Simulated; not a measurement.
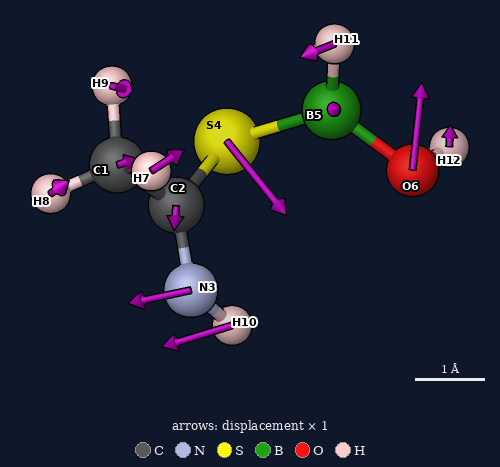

This is a relaxation of C$_{2}$H$_{6}$BNOS (coarse preliminary run). The starting structure is drawn; purple arrows show the displacements, at their true length. The two geometries are superimposed by the best rigid fit.

A ball-and-stick model, seen at a tilt.

The start comes from a force field.

These are results of RKS PBE-D4/def2-SVP, not measurements.

The input:
```yaml
crystal:
  periodic: [false, false, false]
  atoms:
    - {symbol: C, position_ang: [-1.261700, -1.225800, 0.748600]}
    - {symbol: C, position_ang: [-0.038600, -0.960900, -0.014800]}
    - {symbol: N, position_ang: [1.023800, -1.475700, 0.405800]}
    - {symbol: S, position_ang: [0.037200, 0.021300, -1.532700]}
    - {symbol: B, position_ang: [0.283800, 1.618600, -0.630000]}
    - {symbol: O, position_ang: [1.650900, 2.084000, -0.367800]}
    - {symbol: H, position_ang: [-1.189200, -0.766600, 1.767300]}
    - {symbol: H, position_ang: [-1.486400, -2.251400, 0.789500]}
    - {symbol: H, position_ang: [-2.152200, -0.659000, 0.267300]}
    - {symbol: H, position_ang: [1.948400, -1.342700, -0.059200]}
    - {symbol: H, position_ang: [-0.637500, 2.272300, -0.202400]}
    - {symbol: H, position_ang: [1.898500, 2.630900, -1.137600]}
basis:
  gaussian: {orbitals: def2-SVP}
hamiltonian: {xc: pbe, dispersion: d4}
relax: {f_tol: 0.03, max_steps: 200}
```

Launched with:
```bash
dft run in.yaml --threads 4 --pin off --events-out ev --progress --plain --max-ram 10444MiB
```

What did the optimiser do to the structure, and how much energy did it gain?

Answer. Over 33 accepted moves (35 points after the start) the energy falls by 167.6 kJ/mol. Largest force component: 3.7 eV/Å at the start, 0.021 eV/Å at the end. The line search rejected the trial steps at points 29, 34 of the run, counted from 0. The forces were under the threshold at step 31 (counted from 0), but the run went on from there. The atom that moves furthest after the best rigid fit is S4 (1.53 Å). Largest moves by element: S 1.53 Å, O 1.31 Å, H 1.12 Å, N 0.99 Å, C 0.39 Å, B 0.26 Å. Near-neighbour distances that change, for instance: B5–O6 1.468 → 1.361 Å, C1–H8 1.051 → 1.105 Å, C1–H9 1.160 → 1.108 Å, C1–C2 1.466 → 1.501 Å. Among the angles between lasting bonds that change: C2–S4–B5 93.7° → 109.0°, C2–N3–H10 123.3° → 112.0°, B5–O6–H12 105.8° → 114.1°. Among other motions, groups turn about B5–O6 by about 90°, S4–B5 by about 85°, C2–S4 by about 85°. Cost: 55 s on 4 threads of Arm Neoverse V1, on a shared host.
